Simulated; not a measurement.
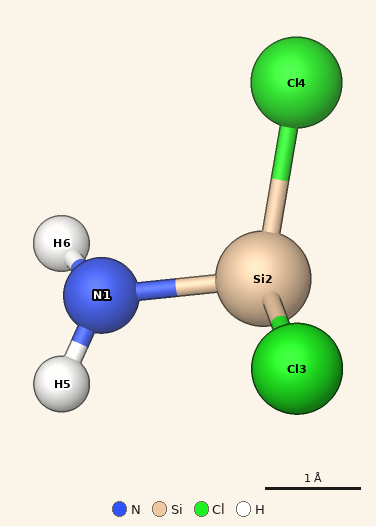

This is the input geometry for a relaxation of SiNH$_{2}$Cl$_{2}$ (multiplicity 2). A ball-and-stick model, seen at a tilt.

The start comes from PBE-D4/def2-SVP.

Level of theory: UKS PBE0-D4/def2-TZVP.

Input
```yaml
crystal:
  periodic: [false, false, false]
  atoms:
    - {symbol: N, position_ang: [-0.013552, 0.903682, -0.174521]}
    - {symbol: Si, position_ang: [-0.354258, -0.710749, 0.376879]}
    - {symbol: Cl, position_ang: [1.324008, -1.308267, 1.483167]}
    - {symbol: Cl, position_ang: [-0.587712, -1.869856, -1.355018]}
    - {symbol: H, position_ang: [0.298017, 1.601746, 0.507861]}
    - {symbol: H, position_ang: [-0.624403, 1.319443, -0.884469]}
basis:
  gaussian: {orbitals: def2-TZVP}
magnetization: {spin_polarized: true, initial_magnetization: 1}
hamiltonian: {xc: pbe0, dispersion: d4}
relax: {f_tol: 0.005, max_steps: 150}
```

Q: What does the optimiser find from here?

A: After 6 geometry steps the energy has fallen by 1.20 kcal/mol. The largest force component goes from 0.65 to 0.0047 eV/Å. The largest move after the best rigid fit is that of N1, 0.038 Å. By element the largest moves are N 0.038 Å, Cl 0.037 Å, H 0.028 Å, Si 0.022 Å. Near-neighbour distances that change, for instance: Si2–Cl3 2.097 → 2.060 Å, N1–Si2 1.740 → 1.704 Å, N1–H5 1.025 → 1.008 Å.

Final geometry:

```xyz
6

N    -0.0444    0.8953   -0.1536
Si   -0.3397   -0.7014    0.3632
Cl    1.3002   -1.2941    1.4593
Cl   -0.5741   -1.8496   -1.3304
H     0.3109    1.5802    0.4952
H    -0.6109    1.3055   -0.8796
```

Time and hardware: the PBE0-D4/def2-TZVP relaxation behind this (6 atoms in its input) took 13 s on 4 threads (processor not recorded). The program was a development build.
